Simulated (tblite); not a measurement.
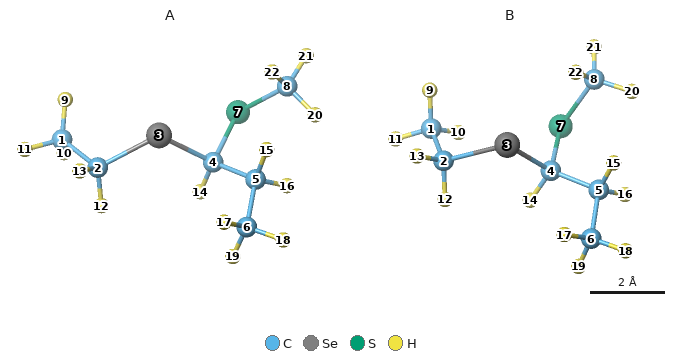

Two geometries of C6H14SSe, drawn at one scale. One is the start of a relaxation, the other its converged end. The picture is a ball-and-stick view, seen at a tilt.

The calculation used tblite, GFN2-xTB geometry optimisation, gas phase. 

### Which of the two is the end point?

Structure B is the relaxed one. The atom that moves furthest after the best rigid fit is H10 (1.59 Å). By element the largest moves are H 1.59 Å, C 0.93 Å, Se 0.79 Å, S 0.61 Å. Among the contacts that change: Se3–C4 1.928 → 2.002 Å, C2–Se3 1.909 → 1.969 Å, C1–H10 1.120 → 1.088 Å, C8–H21 1.113 → 1.085 Å. Among the angles between lasting bonds that change: C2–Se3–C4 114.8° → 98.4°, C5–C4–S7 104.9° → 112.6°, Se3–C2–H12 113.5° → 106.5°. Among other motions, groups turn about Se3–C4 by about 35°, C2–Se3 by about 30°, C4–S7 by about 30°. The energy falls by 102.1 kJ/mol in 177 geometry steps.

Cost: the GFN2-xTB geometry optimisation behind this (22 atoms in its input) took 1.3 s of wall time on one thread of Arm Neoverse V2, with a peak memory of 0.18 GiB. The host was shared with other jobs.
